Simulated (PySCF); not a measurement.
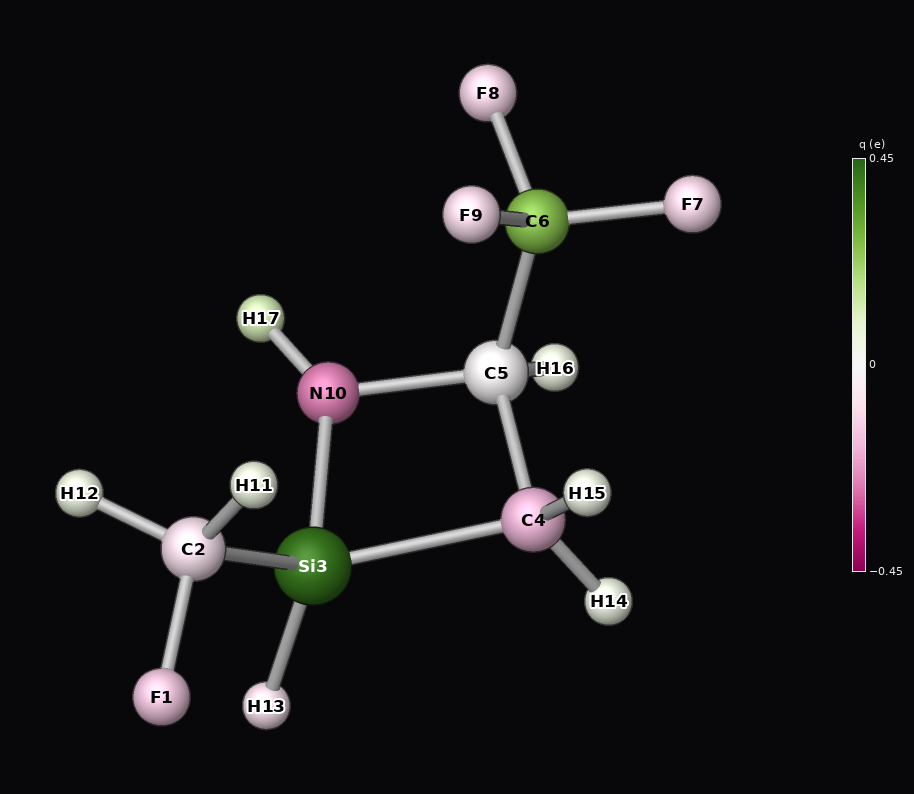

Atoms are coloured by their Hirshfeld charges. The geometry was computed by an optimisation with GFN2-xTB. No frequency run is at hand to confirm it as a minimum. Properties computed with PBE0/pcSseg-1, gas phase (PySCF 2.14.0).

List the Hirshfeld charges.

| atom | value (e) |
| --- | --- |
| F1 | −0.13 |
| C2 | −0.07 |
| Si3 | 0.41 |
| C4 | −0.17 |
| C5 | −0.01 |
| C6 | 0.25 |
| F7 | −0.10 |
| F8 | −0.10 |
| F9 | −0.09 |
| N10 | −0.25 |
| H11 | 0.05 |
| H12 | 0.05 |
| H13 | −0.08 |
| H14 | 0.04 |
| H15 | 0.04 |
| H16 | 0.04 |
| H17 | 0.11 |

The geometry is semi-empirical. Around Si such bond lengths and angles can be off by a tenth of an ångström or more and by several degrees, and values that hang on the shape move with them.

The PBE0/pcSseg-1 NMR shielding run behind this (17 atoms in its input) took 1.7 min on one thread of Intel Xeon at 2.5 GHz, with a peak memory of 0.94 GiB. The host was shared with other jobs.
